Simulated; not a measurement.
**C$_{2}$H$_{7}$BSi: phonon calculation**

The run: phonon calculation of C$_{2}$H$_{7}$BSi. Method and program: RKS PBE/6-31G*.

It belongs to a series of runs on one base structure; here: vibrations at the highest image of the band. Figures and captions count atoms from 1; the log counts them from 0 in places.

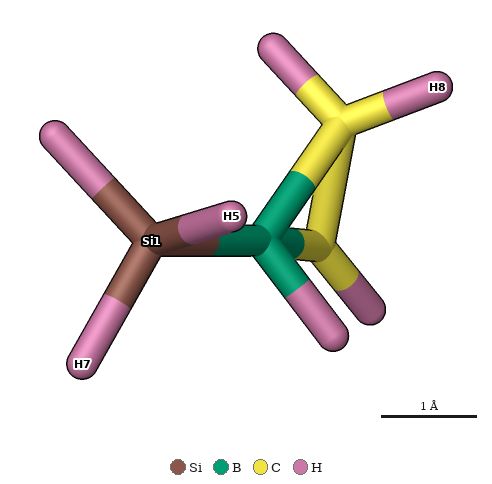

Fig. 1: The structure (stick view, seen at a tilt; atoms are numbered from 1 in the order of the input). Bond lengths as drawn: B–C 1.47 to 1.69 Å, B–H 1.26 Å, B–Si 1.98 Å, C–C 1.44 Å, C–H 1.09 to 1.10 Å and H–Si 1.50 Å.

### Input
```yaml
crystal:
  periodic: [false, false, false]
  atoms:
    - { symbol: Si, position_ang: [-0.84777, 1.401158, -0.834013] }
    - { symbol: B, position_ang: [0.306601, -0.060088, -0.154474] }
    - { symbol: C, position_ang: [0.176824, -1.042178, 1.209112] }
    - { symbol: C, position_ang: [1.355159, -0.941989, 0.384256] }
    - { symbol: H, position_ang: [-2.168389, 0.842709, -1.284492] }
    - { symbol: H, position_ang: [-1.124546, 2.390775, 0.26315] }
    - { symbol: H, position_ang: [-0.252065, 2.146389, -1.994968] }
    - { symbol: H, position_ang: [-0.42233, -1.960066, 1.316604] }
    - { symbol: H, position_ang: [0.148405, -0.380572, 2.083668] }
    - { symbol: H, position_ang: [0.730352, -0.834471, -1.056971] }
    - { symbol: H, position_ang: [2.163159, -1.618566, 0.088626] }
basis:
  gaussian: { orbitals: "6-31G*" }
hamiltonian:
  xc: pbe
phonons: {}
```

Launch command:
```bash
dft run input.yaml --threads 1 --pin off --max-ram 2048MiB --backend cpu --events-out ev --progress --plain --runs-dir out
```

### Output
```
Engine: dft, aarch64-unknown-linux-gnu
Functional definition: PBE
  parameter kappa = 0.804
  parameter beta = 0.06672455060314922
  exchange = pbe_x(kappa = kappa, mu = beta*pi^2/3)
  correlation = pbe_c(beta = beta)
989 factors; their error is unknown
mean field evaluation 1: about -10723.9200 eV, gradient 4.8e1 eV
mean field evaluation 2: about -10712.4510 eV, gradient 7.8e1 eV
mean field evaluation 4: about -10729.8162 eV, gradient 9.8e0 eV
mean field evaluation 8: about -10730.0868 eV, gradient 1.6e-1 eV
mean field evaluation 16: about -10729.9994 eV, gradient 2.4e-4 eV
mean field -10729.99942266 eV, -394.3202057281 hartree, gradient 4.2e-5 eV, S^2 0.000000; 0 other end points of the search recorded, 0 dependent functions left out
the calculation of the forces begins
reference -10729.99945528 eV, -394.3202069266 hartree; 19, 19 occupied and 59, 59 virtual orbitals, 989 factors
these checks for a lower state are left out or cut short: stability, starts, cluster_reference, orbital_swaps, neighbouring_geometries, increment
989 factors; their error is unknown
mean field -10729.99935297 eV, -394.3202031668 hartree, gradient 1.4e-6 eV, S^2 0.000000; 0 other end points of the search recorded, 0 dependent functions left out
[... from here on the field's lines of each further geometry are left out, up to the last ...]
the calculation of the forces begins
reference -10729.99943796 eV, -394.3202062901 hartree; 19, 19 occupied and 59, 59 virtual orbitals, 989 factors
these checks for a lower state are left out or cut short: stability, starts, cluster_reference, orbital_swaps, neighbouring_geometries, increment
989 factors; their error is unknown
mean field -10729.99940400 eV, -394.3202050421 hartree, gradient 2.1e-6 eV, S^2 0.000000; 0 other end points of the search recorded, 0 dependent functions left out
the calculation of the forces begins
reference -10729.99943661 eV, -394.3202062407 hartree; 19, 19 occupied and 59, 59 virtual orbitals, 989 factors
WARN: phonons: modes at or below zero, which the zero-point energy, F, S and C_V leave out: 1, the lowest at -714.97 cm⁻¹. A minimum has none, and a first-order saddle one
Total energy: -10729.99945528 eV, -394.3202069266 hartree
Atom 0 at    -0.847770     1.401158    -0.834013 Å, force     0.003777    -0.005437    -0.000473 eV/Å
Atom 1 at     0.306601    -0.060088    -0.154474 Å, force    -0.001301     0.005124     0.000830 eV/Å
Atom 2 at     0.176824    -1.042178     1.209112 Å, force     0.003701    -0.003299     0.000033 eV/Å
Atom 3 at     1.355159    -0.941989     0.384256 Å, force    -0.003173     0.001928     0.002512 eV/Å
Atom 4 at    -2.168389     0.842709    -1.284492 Å, force    -0.000012     0.002795     0.001461 eV/Å
Atom 5 at    -1.124546     2.390775     0.263150 Å, force    -0.002681     0.000448    -0.001732 eV/Å
Atom 6 at    -0.252065     2.146389    -1.994968 Å, force    -0.000582     0.001425     0.001537 eV/Å
Atom 7 at    -0.422330    -1.960066     1.316604 Å, force    -0.000263     0.000340     0.000079 eV/Å
Atom 8 at     0.148405    -0.380572     2.083668 Å, force     0.000015     0.000966    -0.001207 eV/Å
Atom 9 at     0.730352    -0.834471    -1.056971 Å, force     0.000105    -0.003195    -0.003295 eV/Å
Atom 10 at     2.163159    -1.618566     0.088626 Å, force     0.000416    -0.001095     0.000254 eV/Å
Dipole moment:     0.150033    -0.275441     0.026532 e Å
Vibrations: -714.97 114.52 161.67 214.92 449.88 565.88 600.45 676.85 800.77 867.56 874.70 906.50 912.56 916.29 965.77 1081.71 1100.14 1196.69 1379.76 1484.60 2168.13 2176.64 2178.08 2261.16 3021.55 3109.04 3136.21 cm⁻¹, zero-point energy 2.065702 eV
```

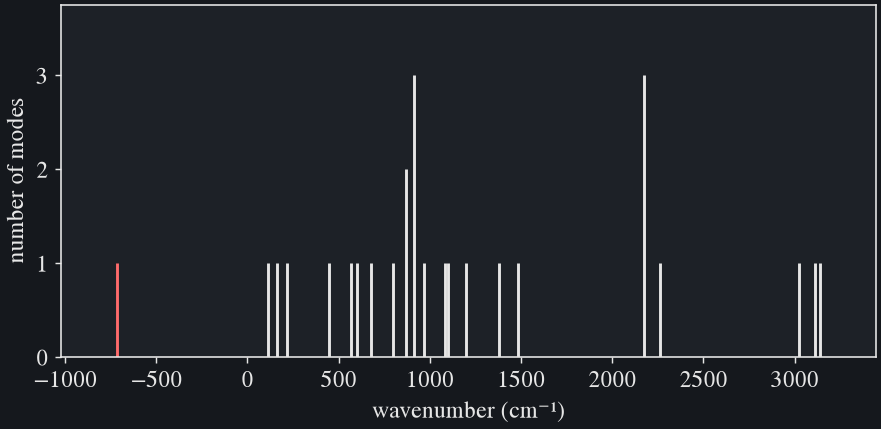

Fig. 2: Harmonic vibrational wavenumbers from the force constants; neighbouring modes closer than 18 cm⁻¹ are counted in one stick, and imaginary ones are drawn at negative wavenumbers. 27 modes from 715i to 3136 cm⁻¹, 1 imaginary beyond 8i (715i cm⁻¹): a first-order saddle point, if the geometry is stationary.

### Summary

- outcome: converged
- total energy: −10729.9995 eV
- mean-field energy: −10729.9995 eV
- largest force (length of the vector): 0.007 eV/Å
- hardware: 1 thread of Arm Neoverse V1, 24 GiB of memory available, shared host
- wall time: 1.9 min
- peak memory: 0.11 GiB
